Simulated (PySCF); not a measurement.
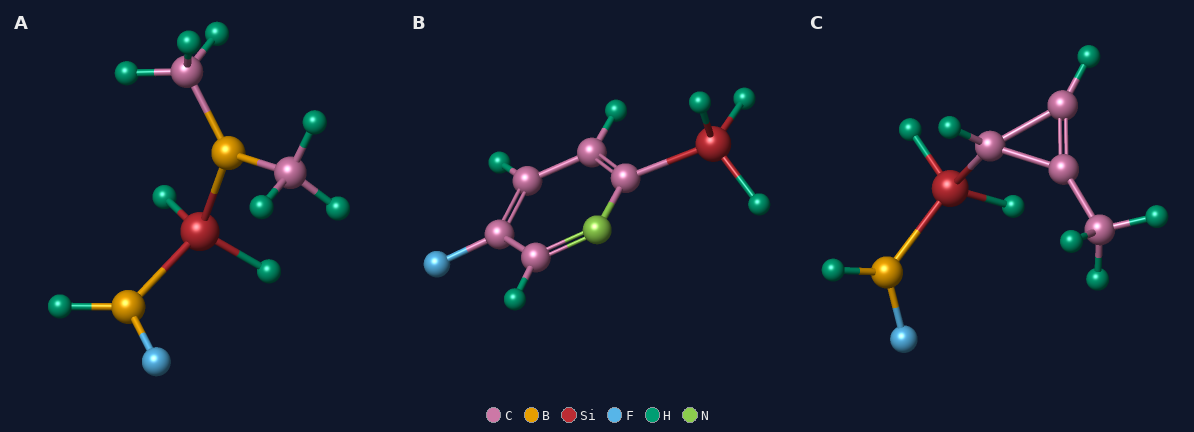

Figure made from data computed with PySCF.

```xyz
15
charge 0, multiplicity 1
C    -1.0544    1.5246   -0.0268
B    -0.6356    0.0059   -0.0525
C    -1.5107   -1.0421    0.7323
Si    1.0118   -0.5515   -0.9897
B     2.5627   -0.1168    0.1532
F     3.0018    1.1277    0.2074
H    -2.0959    1.6999    0.2390
H    -0.8487    2.0525   -0.9565
H    -0.4529    2.0246    0.7362
H    -2.1373   -0.6123    1.5127
H    -0.9345   -1.8565    1.1682
H    -2.1881   -1.5110    0.0156
H     1.1385    0.1004   -2.3118
H     1.0131   -1.9892   -1.3387
H     3.1258   -0.8484    0.8895
```

Which picture belongs to the input above?

A. The file holds C2H9B2FSi, `CB(C)[SiH2]BF`.

Timing: 3 timed runs behind this (inputs of 14 to 15 atoms) needed 3.1 to 4.2 min of wall time each, on one thread of Intel Xeon at 2.5 GHz. The hosts were shared with other jobs.
